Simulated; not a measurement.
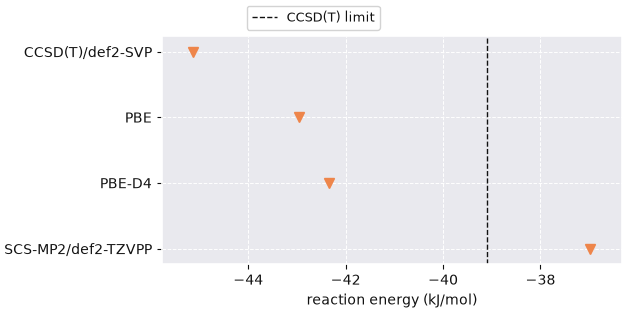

Electronic reaction energy of C₂H₆FGaS (C[S][Ga]([CH3])[F]) + CH₅NSe (NC[SeH]) → CH₄FGaSe ([CH3][Ga]([F])[SeH]) + C₂H₇NS (CSCN) (SMILES in brackets) at several levels (functionals in def2-TZVPP unless a basis is named), isolated molecules at PBE0-D4 triple-zeta geometries, minima by their frequencies, no zero-point or thermal terms. The line is frozen-core CCSD(T) at the basis limit (MP2 extrapolated from triple and quadruple zeta, plus CCSD(T) less MP2 in a smaller set). No dispersion term is added to PBE. The distance of CCSD(T)/def2-SVP and SCS-MP2/def2-TZVPP to the limit includes basis error.

### What range do the values span, the line included?

From −45.1 kJ/mol (CCSD(T)/def2-SVP) to −37.0 kJ/mol (SCS-MP2/def2-TZVPP).

### Which level comes closest to the line (CCSD(T) limit), and which misses most?

Closest SCS-MP2/def2-TZVPP (−37.0 kJ/mol), against −39.1 kJ/mol; farthest CCSD(T)/def2-SVP (−45.1 kJ/mol).

Caveats: no scalar relativity up to krypton; outer-core shells are correlated without core-valence functions, which makes the correlated values less sure; one conformer of each flexible molecule.
